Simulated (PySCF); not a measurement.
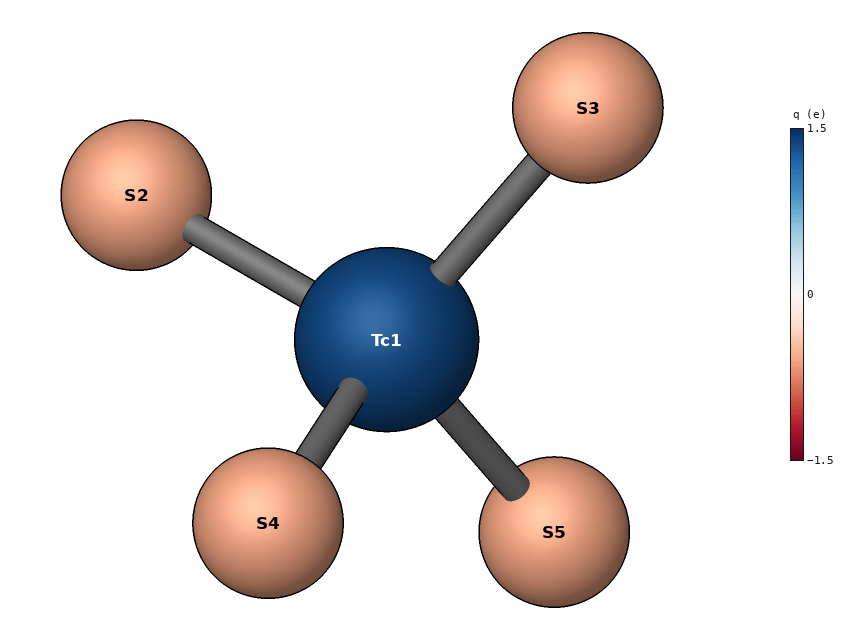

Atoms are coloured by their atomic polar tensor charges. The species has charge −1 and is a spin singlet. The geometry was computed by an optimisation with B3LYP/def2-SVPD with core potentials. Method: RKS-based B3LYP, Tc def2-SVPD with ECP28, S def2-SVPD; scalar-relativistic core potentials; density fitting (PySCF 2.14.0).

List the atomic polar tensor charges.

```csv
atom,value (e)
Tc1,1.37
S2,−0.59
S3,−0.59
S4,−0.59
S5,−0.59
```

The search tried a few shapes and spins; others may lie lower.

Time and hardware: the PySCF run behind this (5 atoms in its input) took 44 s of wall time on 8 threads (processor not recorded).
